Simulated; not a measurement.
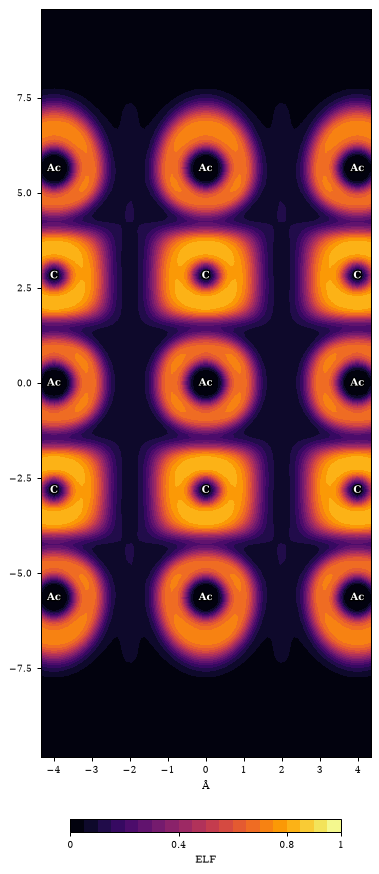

Figure. AcC (slab). Electron localisation function on the (010) plane of the calculation cell, a cut from vacuum to vacuum.

Built by placing these elements on a known structure type; changed on purpose from its base cell (repeats removed: -1); not relaxed (largest force 0.5 eV/Å); computed without spin polarisation.

Computed with an electronic-structure code, DFT PBE, scalar-relativistic, plane waves, PAW.

```
CELL_PARAMETERS angstrom
3.98746 0.00000 0.00000
0.00000 3.98746 0.00000
0.00000 0.00000 26.27824
ATOMIC_POSITIONS crystal
Ac 0.00000 0.00000 0.28541
C 0.50000 0.50000 0.28541
Ac 0.50000 0.50000 0.39270
C 0.00000 0.00000 0.39270
Ac 0.00000 0.00000 0.50000
C 0.50000 0.50000 0.50000
Ac 0.50000 0.50000 0.60730
C 0.00000 0.00000 0.60730
Ac 0.00000 0.00000 0.71459
C 0.50000 0.50000 0.71459
```

Read the bonding off the picture.

Answer. The plane passes through Ac and C nuclei.
Ac–C (2.82 Å): the ELF peaks at about 0.85 in the valence shell of C, 0.8 Å from its nucleus, and drops to about 0.25 between the two atoms; no shared electron pair shows on this line.
The features right at Ac lie inside the PAW spheres, where the map follows smoothed inner orbitals and isn't to be read closely.

Metal or insulator at this level of theory?

Answer. It is metallic or semimetallic at this level of theory: no gap opens.

The PBE single point behind this (10 atoms in its input) took 74 s of wall time on 2 threads of Arm Neoverse V2, with a peak memory of 1.7 GiB. The command was `dft run input.yaml --threads 2 --pin off --max-ram 4096MiB --backend cpu --events-out ev --progress --plain --runs-dir out`. The host was shared, so the time is rough. The program was a development build.
